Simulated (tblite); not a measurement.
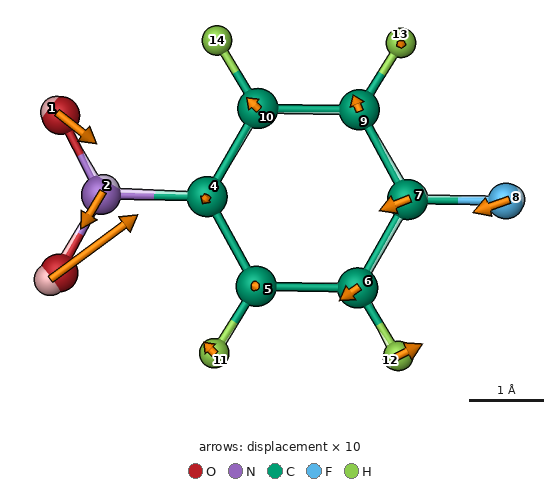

A relaxation of C6H4FNO2. The starting structure is drawn faded, the final one solid; orange arrows show the displacements, 10 times their true length. The two geometries are superimposed by the best rigid fit.

Style: ball-and-stick. Shown face on.

These are results of tblite, GFN2-xTB geometry optimisation, gas phase, not measurements. 

Atoms of which element are displaced furthest, and by how much?

Oxygen: up to 0.15 Å, against 0.06 Å for nitrogen.

Describe the change and its energy.

The largest move after the best rigid fit is that of an O atom, 0.15 Å. By element the largest moves are O 0.15 Å, N 0.06 Å, F 0.05 Å, C 0.05 Å, H 0.04 Å. Among the contacts that change: N–O 1.410 → 1.211 Å, N–O 1.245 → 1.211 Å, C–H 1.101 → 1.078 Å, C–N 1.421 → 1.444 Å. Bond angles that change, for instance: O–N–O 118.5° → 124.9°, O–N–C 122.9° → 117.5°, C–C–H 116.6° → 121.5°. Over 19 geometry steps the energy falls by 95.6 kJ/mol.
